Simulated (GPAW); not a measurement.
**CH3BO: solvation calculation (part 1 of 2)**

The run: solvation calculation of CH3BO (B(CO)H3). Method and program: OLYP/real-space grid, RKS, scalar-relativistic datasets, continuum, electrostatics alone, water's cavity solvent DMSO (GPAW 26.7.0).

The geometry comes from this level: GFN2-xTB.

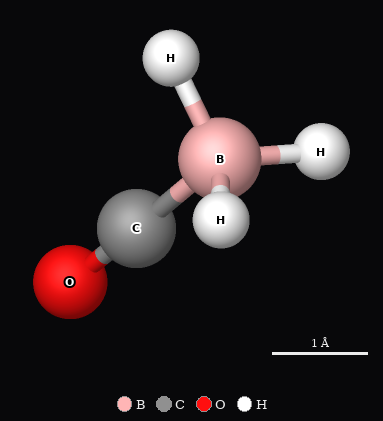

*The structure (ball-and-stick view, seen at a tilt).*

Input (run.py)
```python
import numpy as np
from ase import Atoms
from ase.units import Debye, kcal, mol
from gpaw import GPAW, setup_paths
from gpaw.atom.configurations import parameters
from gpaw.atom.generator import Generator
from gpaw.solvation import EffectivePotentialCavity, GradientSurface, LinearDielectric, Power12Potential, SolvationGPAW

# Structure
atoms = Atoms(['B', 'C', 'O', 'H', 'H', 'H'],
    positions=[[ -0.013250,   0.005270,  -0.516110],
               [  0.011910,   0.007900,   0.957520],
               [  0.044170,  -0.008430,   2.099160],
               [  1.125420,   0.004210,  -0.852220],
               [ -0.589380,   0.982500,  -0.862300],
               [ -0.578870,  -0.991440,  -0.826050]])
atoms.set_cell([12.0, 12.0, 12.0])
atoms.center()

# Generate the setups first
for symbol in ['B', 'C', 'H', 'O']:
    Generator(symbol, xcname='GGA_X_OPTX+GGA_C_LYP', scalarrel=True, nofiles=True, txt=None).run(**parameters[symbol])
setup_paths.insert(0, '.')

# Ground state
gpaw_calc = GPAW(mode='fd',
                 legacy_gpaw=True,
                 h=0.2,
                 maxiter=120,
                 xc='GGA_X_OPTX+GGA_C_LYP',
                 txt='-')
atoms.calc = gpaw_calc
e_gas = atoms.get_potential_energy()
mu_gas = np.linalg.norm(atoms.get_dipole_moment()) / Debye

# Dielectric constant of DMSO; cavity of the water model, electrostatics alone
solvent = dict(cavity=EffectivePotentialCavity(effective_potential=Power12Potential(atomic_radii={'H': 1.09}, u0=0.18),
                                               temperature=298.15, surface_calculator=GradientSurface()),
               dielectric=LinearDielectric(epsinf=46.7),
               interactions=[])
gpaw_calc = SolvationGPAW(mode='fd',
                          xc='GGA_X_OPTX+GGA_C_LYP',
                          maxiter=120,
                          h=0.2,
                          txt='-',
                          **solvent)
atoms.calc = gpaw_calc
e_sol = atoms.get_potential_energy()
mu_sol = np.linalg.norm(atoms.get_dipole_moment()) / Debye
dg = (e_sol - e_gas) / (kcal / mol)
print(f'Electrostatic solvation energy = {dg:.2f} kcal/mol')
print(f'Dipole {mu_gas:.3f} D in gas, {mu_sol:.3f} D in solution')
```

Machine: 1 thread of Intel Xeon @ 2.50GHz (Skylake/Cascade Lake), 189 GiB of memory available, shared host.

Run as:
```bash
OMP_NUM_THREADS=1 python run.py
```

What the program printed
```
___ ___ ___ _ _ _
 |   |   |_  | | | |
 | | | | | . | | | |
 |__ |  _|___|_____|  26.7.0
 |___|_|

units:  Angstrom and eV
cores:  1
OpenMP: False

Versions:
  Python: 3.12.14
  ASE:    3.29.0
  Numpy:  2.5.5
  Scipy:  1.18.1
  Libxc:  7.0.0

Input parameters:
  h: 0.2
  maxiter: 120
  mode: fd
  xc: GGA_X_OPTX+GGA_C_LYP

System changes: positions, numbers, cell, pbc, initial_charges, initial_magmoms

Initialize ...

species:
  B:
    name:    Boron
    Z:       5.0
    valence: 3
    core:    2
    charge:  0.0  # [|e|]
    file:    B.GGA_X_OPTX+GGA_C_LYP
    compensation charges:
      type: gauss
      rc: 0.20  # [Å]
      lmax: 2
    cutoffs:
      filter: 1.14  # [Å]
      core: 1.38  # [Å]
    projectors
    | kind |    occ | energy [eV] | rcut [Å] |
    |------|--------|-------------|----------|
    |   2s |  2.000 |      -9.414 |    0.635 |
    |   2p |  1.000 |      -3.456 |    0.635 |
    |    s |        |      17.797 |    0.635 |
    |    p |        |      23.755 |    0.635 |
    |    d |        |       0.000 |    0.635 |

    Using partial waves for B as LCAO basis

  C:
    name:    Carbon
    Z:       6.0
    valence: 4
    core:    2
    charge:  0.0  # [|e|]
    file:    C.GGA_X_OPTX+GGA_C_LYP
    compensation charges:
      type: gauss
      rc: 0.20  # [Å]
      lmax: 2
    cutoffs:
      filter: 1.14  # [Å]
      core: 1.14  # [Å]
    projectors
    | kind |    occ | energy [eV] | rcut [Å] |
    |------|--------|-------------|----------|
    |   2s |  2.000 |     -13.806 |    0.635 |
    |   2p |  2.000 |      -5.153 |    0.635 |
    |    s |        |      13.405 |    0.635 |
    |    p |        |      22.059 |    0.635 |
    |    d |        |       0.000 |    0.635 |

    Using partial waves for C as LCAO basis

  O:
    name:    Oxygen
    Z:       8.0
    valence: 6
    core:    2
    charge:  0.0  # [|e|]
    file:    O.GGA_X_OPTX+GGA_C_LYP
    compensation charges:
      type: gauss
      rc: 0.21  # [Å]
      lmax: 2
    cutoffs:
      filter: 1.17  # [Å]
      core: 0.83  # [Å]
    projectors
    | kind |    occ | energy [eV] | rcut [Å] |
    |------|--------|-------------|----------|
    |   2s |  2.000 |     -24.147 |    0.688 |
    |   2p |  4.000 |      -8.970 |    0.598 |
    |    s |        |       3.065 |    0.688 |
    |    p |        |      18.241 |    0.598 |
    |    d |        |       0.000 |    0.619 |

    Using partial waves for O as LCAO basis

  H:
    name:    Hydrogen
    Z:       1.0
    valence: 1
    core:    0
    charge:  0.0  # [|e|]
    file:    H.GGA_X_OPTX+GGA_C_LYP
    compensation charges:
      type: gauss
      rc: 0.15  # [Å]
      lmax: 2
    cutoffs:
      filter: 0.85  # [Å]
      core: 0.53  # [Å]
    projectors
    | kind |    occ | energy [eV] | rcut [Å] |
    |------|--------|-------------|----------|
    |   1s |  1.000 |      -6.487 |    0.476 |
    |    s |        |      20.724 |    0.476 |
    |    p |        |       0.000 |    0.476 |

    Using partial waves for H as LCAO basis

Reference energy: -3779.976480  # eV

Spin-paired calculation

Convergence criteria:
 Maximum [total energy] change in last 3 cyles: 0.0005 eV / valence electron
 Maximum integral of absolute [dens]ity change: 0.0001 electrons / valence electron
 Maximum integral of absolute [eigenst]ate change: 4e-08 eV^2 / valence electron
 Maximum number of scf [iter]ations: 120
 (Square brackets indicate name in SCF output, whereas a 'c' in
 the SCF output indicates the quantity has converged.)

Symmetries present (total): 1

  ( 1  0  0)
  ( 0  1  0)
  ( 0  0  1)

1 k-point (Gamma)
1 k-point in the irreducible part of the Brillouin zone
       k-points in crystal coordinates                weights
   0:     0.00000000    0.00000000    0.00000000          1/1

Wave functions: Uniform real-space grid
  Kinetic energy operator: 6*3+1=19 point O(h^6) finite-difference Laplacian
  ScaLapack parameters: grid=1x1, blocksize=None
  Wavefunction extrapolation:
    Improved wavefunction reuse through dual PAW basis

Occupation numbers: # Zero width

Eigensolver
   Davidson(niter=2)

Densities:
  Coarse grid: 60*60*60 grid
  Fine grid: 120*120*120 grid
  Total Charge: 0.000000

Density mixing:
  Method: separate
  Backend: msr1
  Linear mixing parameter: 0.05
  old densities: 10
  Width of damping distribution: 1.1
  Damping of long wavelength oscillations: 1  # (no daming)

Hamiltonian:
  XC and Coulomb potentials evaluated on a 120*120*120 grid
  Using the GGA_X_OPTX+GGA_C_LYP Exchange-Correlation functional
  Interpolation: tri-quintic (5. degree polynomial)
  Poisson solver: FastPoissonSolver using
    Stencil: 6*3+1=19 point O(h^6) finite-difference Laplacian
    FFT axes: []
    FST axes: [np.int64(0), np.int64(1), np.int64(2)]

XC parameters: GGA_X_OPTX+GGA_C_LYP with 2 nearest neighbor stencil

Memory estimate:
  Process memory now: 290.07 MiB
  Calculator: 155.22 MiB
    Density: 75.74 MiB
      Arrays: 41.70 MiB
      Localized functions: 2.69 MiB
      Mixer: 31.34 MiB
    Hamiltonian: 27.48 MiB
      Arrays: 27.28 MiB
      XC: 0.00 MiB
      Poisson: 0.00 MiB
      vbar: 0.20 MiB
    Wavefunctions: 52.00 MiB
      Arrays psit_nG: 21.94 MiB
      Eigensolver: 29.79 MiB
      Projections: 0.01 MiB
      Projectors: 0.27 MiB

Total number of cores used: 1

Number of atoms: 6
Number of atomic orbitals: 15
Number of bands in calculation: 14
Number of valence electrons: 16
Bands to converge: occupied

... initialized

Initializing position-dependent things.

Density initialized from atomic densities
Creating initial wave functions:
  14 bands from LCAO basis set

        .----------------------------.
       /|                            |
      / |                            |
     /  |                            |
    /   |                            |
   /    |                            |
  /     |                            |
 *      |                            |
 |      |                            |
 |      |         O                  |
 |      |                            |
 |      |         C                  |
 |      |         B                  |
 |      |       H    H               |
 |      |                            |
 |      .----------------------------.
 |     /                            /
 |    /                            /
 |   /                            /
 |  /                            /
 | /                            /
 |/                            /
 *----------------------------*

Atomic positions and initial magnetic moments

Positions:
   0 B      5.718730    6.009740    4.865460    ( 0.0000,  0.0000,  0.0000)
   1 C      5.743890    6.012370    6.339090    ( 0.0000,  0.0000,  0.0000)
   2 O      5.776150    5.996040    7.480730    ( 0.0000,  0.0000,  0.0000)
   3 H      6.857400    6.008680    4.529350    ( 0.0000,  0.0000,  0.0000)
   4 H      5.142600    6.986970    4.519270    ( 0.0000,  0.0000,  0.0000)
   5 H      5.153110    5.013030    4.555520    ( 0.0000,  0.0000,  0.0000)

Unit cell:
           periodic     x           y           z      points  spacing
  1. axis:    no    12.000000    0.000000    0.000000    60     0.2000
  2. axis:    no     0.000000   12.000000    0.000000    60     0.2000
  3. axis:    no     0.000000    0.000000   12.000000    60     0.2000

  Lengths:  12.000000  12.000000  12.000000
  Angles:   90.000000  90.000000  90.000000

Effective grid spacing dv^(1/3) = 0.2000

iter:   1 00:00:07   -35.041814
iter:   2 00:00:10   -34.772107   +0.33  -0.68
iter:   3 00:00:13   -31.913075   +0.52  -0.70
iter:   4 00:00:17   -31.891650   +0.01  -1.28
iter:   5 00:00:20   -31.792728   -0.74  -1.44
iter:   6 00:00:23   -31.792617   -0.84  -1.78
iter:   7 00:00:26   -31.794320c  -1.40  -2.14
iter:   8 00:00:30   -31.790217c  -2.12  -2.13
iter:   9 00:00:33   -31.790055c  -2.33  -2.64
iter:  10 00:00:36   -31.790048c  -3.18  -3.20
iter:  11 00:00:39   -31.790054c  -3.75  -3.57
iter:  12 00:00:43   -31.790057c  -3.98  -3.74
iter:  13 00:00:46   -31.790055c  -4.61  -3.79
iter:  14 00:00:50   -31.790056c  -4.97  -4.40c
iter:  15 00:00:53   -31.790056c  -5.48  -4.80c
iter:  16 00:00:56   -31.790056c  -5.80  -4.72c
iter:  17 00:01:00   -31.790056c  -6.35  -5.04c
iter:  18 00:01:03   -31.790056c  -6.69  -5.35c
iter:  19 00:01:07   -31.790056c  -7.09  -5.96c
iter:  20 00:01:10   -31.790056c  -7.37  -5.94c
iter:  21 00:01:13   -31.790056c  -7.88c -5.89c

Converged after 21 iterations.

Dipole moment: (0.002847, 0.001608, 0.218510) |e|*Ang

Energy contributions relative to reference atoms: (reference = -3779.976480)

Kinetic:        +39.306357
Potential:      -43.878719
External:        +0.000000
XC:             -27.982091
Entropy (-ST):   +0.000000
Local:           +0.764396
SIC:             +0.000000
--------------------------
Free energy:    -31.790056
Extrapolated:   -31.790056

 Band  Eigenvalues  Occupancy
    0    -29.70793    2.00000
    1    -16.36166    2.00000
    2    -13.61228    2.00000
    3    -12.27468    2.00000
    4    -12.27249    2.00000
    5     -9.80905    2.00000
    6     -8.25994    2.00000
    7     -8.24753    2.00000
    8     -2.36217    0.00000
    9     -2.33946    0.00000
   10     -0.68508    0.00000
   11      0.57106    0.00000
   12      0.62959    0.00000
   13      1.25887    0.00000

Fermi level: -5.30485

Gap: 5.885 eV
Transition (v -> c):
  (s=0, k=0, n=7, [0.00, 0.00, 0.00]) -> (s=0, k=0, n=8, [0.00, 0.00, 0.00])
No difference between direct/indirect transitions

  ___ ___ ___ _ _ _
 |   |   |_  | | | |
 | | | | | . | | | |
 |__ |  _|___|_____|  26.7.0
 |___|_|

units:  Angstrom and eV
cores:  1
OpenMP: False

Versions:
  Python: 3.12.14
  ASE:    3.29.0
  Numpy:  2.5.5
  Scipy:  1.18.1
  Libxc:  7.0.0

Input parameters:
  h: 0.2
  maxiter: 120
  mode: fd
  xc: GGA_X_OPTX+GGA_C_LYP

Implicit solvation parameters:
Cavity:  EffectivePotentialCavity
  Surface Calculator: GradientSurface with 3 nn
  Volume Calculator: None
  EffectivePotentialCavity
    Potential: Power12Potential
      u0: 0.18eV
      pbc_cutoff: 1e-06
      tiny: 1e-10
    temperature: 298.15K
Dielectric:
  Type: LinearDielectric
  Solvent dielectric constant: 46.7

Timing:                              incl.     excl.
```

Timing: the GPAW run behind this (6 atoms in its input) took 6.2 min of wall time on one thread of Intel Xeon at 2.5 GHz (Skylake/Cascade Lake). The machine was shared with other jobs.
